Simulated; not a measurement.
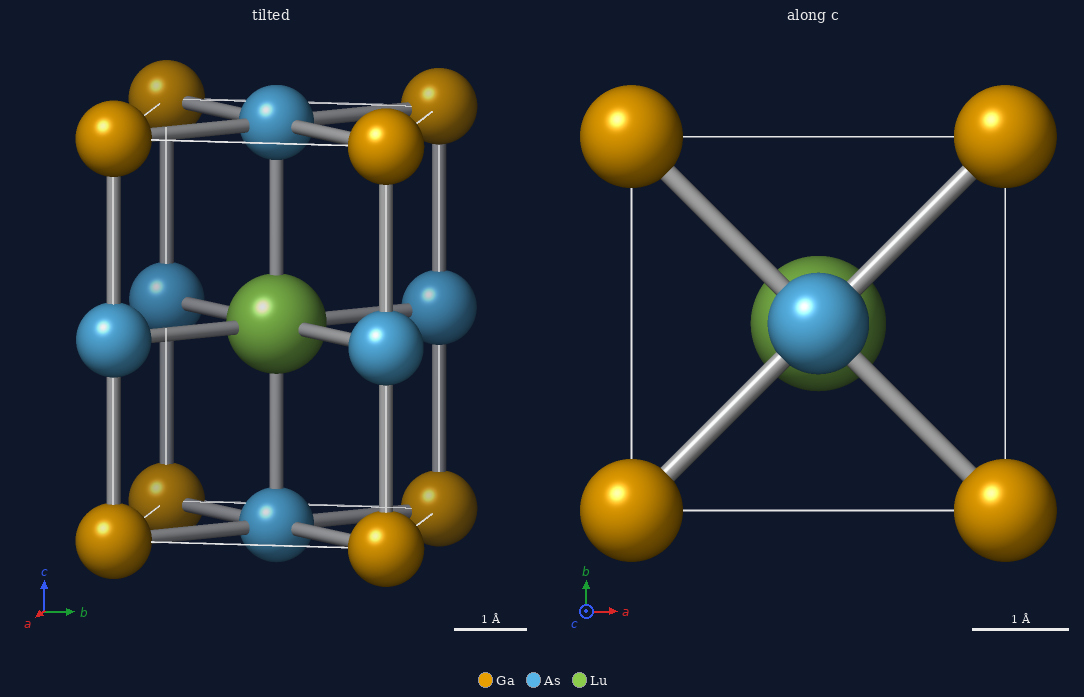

We look at a ball-and-stick model of the crystal slightly off an axis and along the c axis. The lines enclose the conventional unit cell; boundary atoms appear with their images.

LuGaAs$_{2}$, space group P4/mmm (No. 123), a = 3.898 Å, b = 3.898 Å, c = 5.712 Å, α = 90.00°, β = 90.00°, γ = 90.00°. Its origin is a structure type filled with these elements by a generator (whether the compound takes this form wasn't checked). Earlier steps of the study may have refined or changed the cell and positions. The program was used for an electronic-structure calculation on it.

This one geometry was computed with an electronic-structure code (DFT, plane waves, PAW) at three levels of theory: PBE, r2SCAN and PBE with spin-orbit coupling. It was relaxed beforehand with r2SCAN.

### Which level gives the highest pressure at this volume, and what does that say about its equilibrium volume?

Highest: PBE (1.7 GPa) and PBE with spin-orbit coupling (1.6 GPa), which points to the largest equilibrium volume. Lowest, with the smallest volume: r2SCAN (0.0 GPa). Levels within 0.5 GPa of each other can't be told apart.

### How does the band gap change with the level of theory?

All levels give a metal.

### Collect the results in a table.

| level | cutoff (eV) | k-mesh of the run's cell | gap (eV) | pressure (GPa) |
| --- | --- | --- | --- | --- |
| PBE | 420 | 6×6×4 | metal | 1.7 |
| r2SCAN | 500 | 6×6×4 | metal | 0.0 |
| PBE with spin-orbit coupling | 420 | 6×6×4 | metal | 1.6 |

Gaps are taken on the k-mesh, the band path or extra points of each run.

Run times: 3 timed runs behind this (inputs of 4 atoms) needed 7.1 to 33 s of wall time each, on 2 threads of Intel Xeon Platinum 8259CL (Skylake/Cascade Lake). For example: PBE band structure, 7.1 s; r2SCAN single point, 11 s. Launch command: `dft run input.yaml --threads 2 --pin off --max-ram 2211MiB --backend cpu --events-out ev --progress --plain --runs-dir out`. Each time covers all that its run computed. The hosts were shared with other jobs. The program was a development build.
